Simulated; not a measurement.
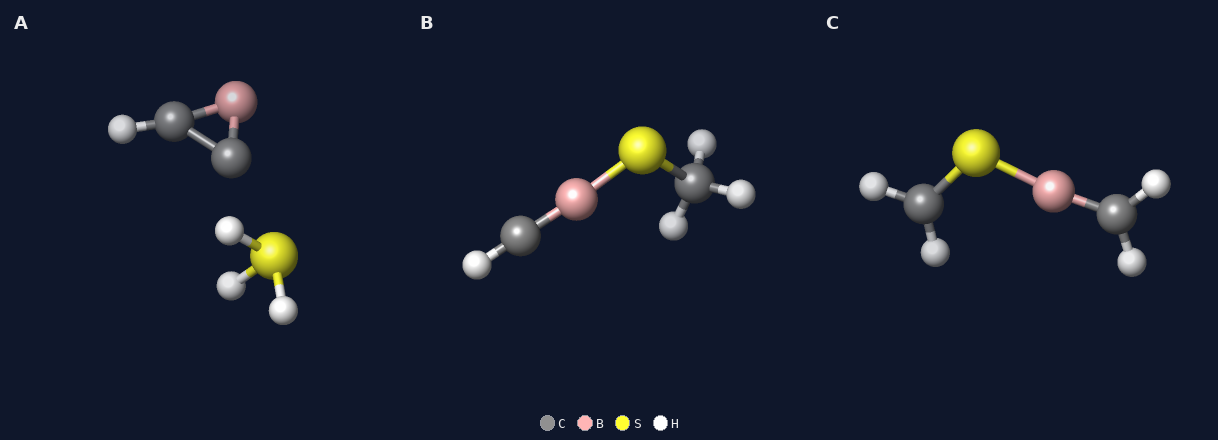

3 stationary structures of one formula. The species has charge +1 and is a spin singlet. Geometries: PBE0-D4/def2-TZVP. Electronic energies: PBE0-D4/def2-TZVPP, without zero-point energy. No frequency run is at hand to confirm each as a minimum. Each is one conformer, not always the lowest.

### Which is lowest in energy, and by how much?

C is lowest (Cs); B lies 118.8 kJ/mol above it (Cs), A lies 387.6 kJ/mol above it.

Run times: 3 timed runs behind this (PBE0-D4/def2-TZVPP; inputs of 8 atoms) took 2.7 to 3.7 s of wall time each, on 2 threads of Arm Neoverse V1. The hosts were shared, and the program was a development build.
